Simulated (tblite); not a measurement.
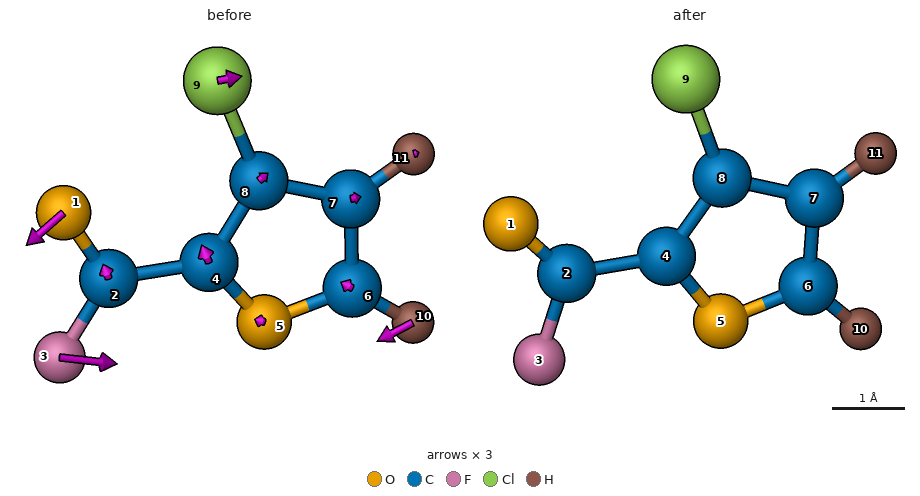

The structure of C5H2ClFO2 before (left) and after (right) a relaxation, at one scale. The purple arrows give the displacements, magnified 3 times.

The picture is a ball-and-stick view, seen at a tilt.

Theory: tblite 0.8.0, GFN2-xTB geometry optimisation, gas phase. 

Q: Summarise the run.

A: Over 28 geometry steps the energy falls by 0.648 eV. F3 moves most after the best rigid fit: 0.29 Å. By element the largest moves are F 0.29 Å, O 0.24 Å, H 0.20 Å, Cl 0.12 Å, C 0.10 Å. Near-neighbour distances that change, for instance: O1–C2 1.275 → 1.185 Å, C8–Cl9 1.739 → 1.690 Å, C4–O5 1.305 → 1.353 Å, C6–C7 1.398 → 1.366 Å. Among the angles between lasting bonds that change: F3–C2–C4 124.7° → 111.1°, O1–C2–C4 117.2° → 128.8°, O5–C6–H10 126.9° → 117.3°. The run took 0.15 s on 1 thread of Arm Neoverse V2 (shared host).
